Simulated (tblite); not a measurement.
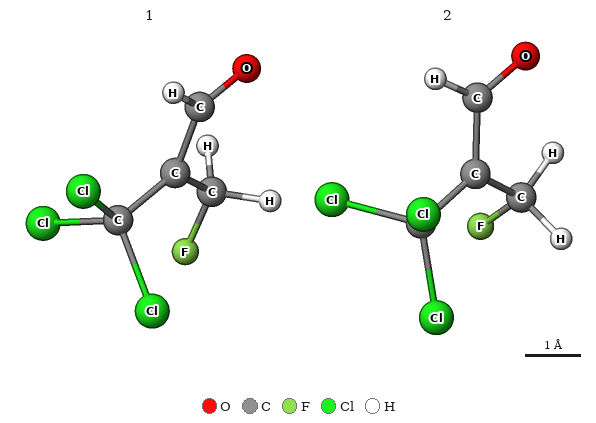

Two geometries of C4H3Cl3FO (multiplicity 2), drawn at one scale. One is the start of a relaxation, the other its converged end. Style: ball-and-stick. Shown from a free direction.

Method: tblite, GFN2-xTB geometry optimisation, gas phase. 

Question: Which one is relaxed?

Answer: Structure 1 is the relaxed one. The atom that moves furthest after the best rigid fit is an H atom (0.96 Å). By element the largest moves are H 0.96 Å, Cl 0.93 Å, F 0.53 Å, C 0.48 Å, O 0.45 Å. Among the contacts that change: C–Cl 1.807 → 1.767 Å, C–Cl 1.784 → 1.805 Å, C–C 1.457 → 1.438 Å, C–C 1.483 → 1.468 Å. Bond angles that change, for instance: C–C–Cl 109.6° → 114.2°, C–C–Cl 114.4° → 110.1°, C–C–C 120.0° → 124.3°. Groups turn about C–C by about 50°, C–C by about 45°. After 107 geometry steps the energy has fallen by 2.56 kcal/mol.

Cost: the GFN2-xTB geometry optimisation behind this (12 atoms in its input) took 0.77 s (wall time) on one thread of Arm Neoverse V2, with a peak memory of 0.18 GiB. The host was shared, so the time is rough.
